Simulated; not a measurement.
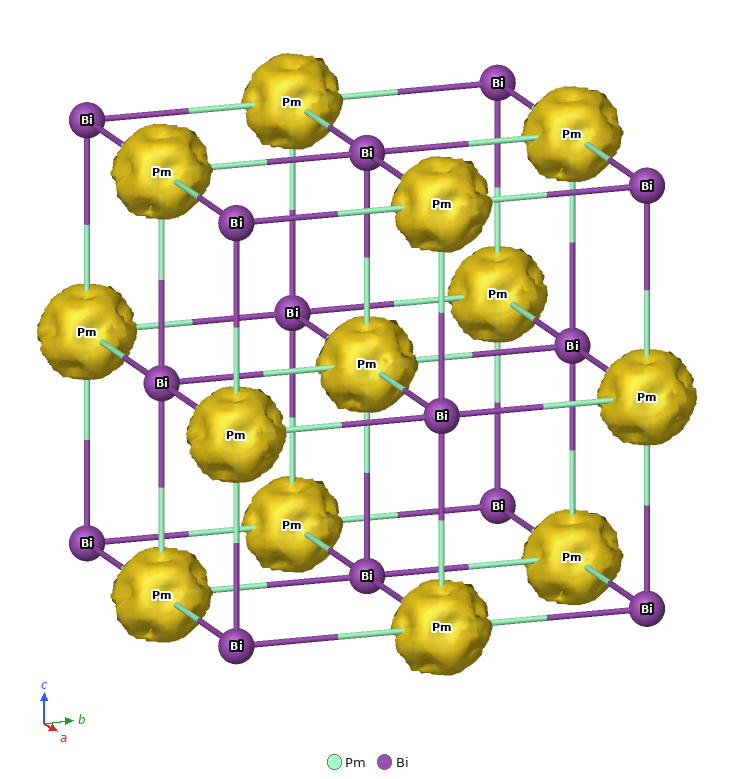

Figure 1: PmBi. Isosurface of the spin density (up minus down) at +0.6 e/Å³ (yellow), seen slightly off an axis. Sticks mark near contacts.

Space group Fm-3m; started from the rocksalt prototype, which need not be the ambient phase; the SCF solution may not be the lowest one; no Hubbard U on the f states and no spin–orbit coupling; spin-polarised.

The calculation used an electronic-structure code, DFT PBE, scalar-relativistic, plane waves, PAW.

The density is the valence pseudo-density of a PAW calculation; it isn't the true density close to the nuclei.

> Which atoms carry the moments, and with what signs?

The largest spin moments sit on Pm: +4.3 μB (×4) in one cell of 8 atoms, with smaller moments on other sites: Bi (up to −0.10 μB): parallel main moments, as they must be, since the calculation's own cell holds one magnetic site. The cell of the calculation (2 atoms) carries 4.2 μB of net spin moment.

The PBE single point behind this (2 atoms in its input) took 50 s (wall time) on 2 threads of Intel Xeon Platinum 8375C (Ice Lake), with a peak memory of 1.1 GiB. The host was shared, so the time is rough. The program was a development build.
